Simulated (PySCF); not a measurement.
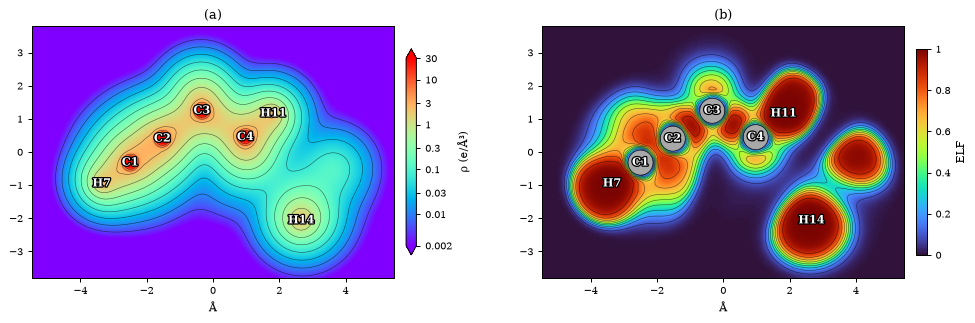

*C$_{5}$H$_{9}$As (SMILES C#CCCC[AsH2]). (a) electron density; (b) ELF on the plane of atoms C2, C3 and C4. Grey discs cover the atomic cores in the ELF map.*

Geometry: PBE0-D3(BJ)/def2-SVP.

Computed with DFT single point, gas phase, functional B3LYP (PySCF 2.14.0, density-fitted response routines).

```yaml
atoms:
  - { symbol: C, position_ang: [2.9590, 0.5890, -0.1646] }
  - { symbol: C, position_ang: [2.0628, -0.2216, -0.0789] }
  - { symbol: C, position_ang: [0.9632, -1.1717, 0.0374] }
  - { symbol: C, position_ang: [-0.3747, -0.5173, 0.4092] }
  - { symbol: C, position_ang: [-0.8754, 0.4632, -0.6366] }
  - { symbol: As, position_ang: [-2.5678, 1.3954, -0.2268] }
  - { symbol: H, position_ang: [3.7606, 1.2997, -0.2417] }
  - { symbol: H, position_ang: [0.8581, -1.7180, -0.9165] }
  - { symbol: H, position_ang: [1.2258, -1.9289, 0.7956] }
  - { symbol: H, position_ang: [-0.2642, -0.0042, 1.3787] }
  - { symbol: H, position_ang: [-1.1201, -1.3149, 0.5627] }
  - { symbol: H, position_ang: [-0.1270, 1.2521, -0.8170] }
  - { symbol: H, position_ang: [-1.0303, -0.0413, -1.6052] }
  - { symbol: H, position_ang: [-2.1728, 1.7831, 1.1968] }
  - { symbol: H, position_ang: [-3.3059, 0.1503, 0.2643] }
```

Question: Read the bonding off the picture.

Answer: The section cuts through C and H sites. C–C (1.21 Å): the density is about 2.8 e/Å³ at the midpoint; the ELF peaks at about 0.85 between the atoms (a multiple bond). C–H (1.07 Å): the density is about 2.1 e/Å³ at the midpoint; the ELF climbs to about 1 towards the hydrogen, as it does in any bond to H: a covalent bond by its length.

Run time: the PySCF run behind this (15 atoms in its input) took 21 s of wall time on one thread of Intel Xeon 6975P-C, with a peak memory of 0.8 GiB. The host was shared, so the time is rough.
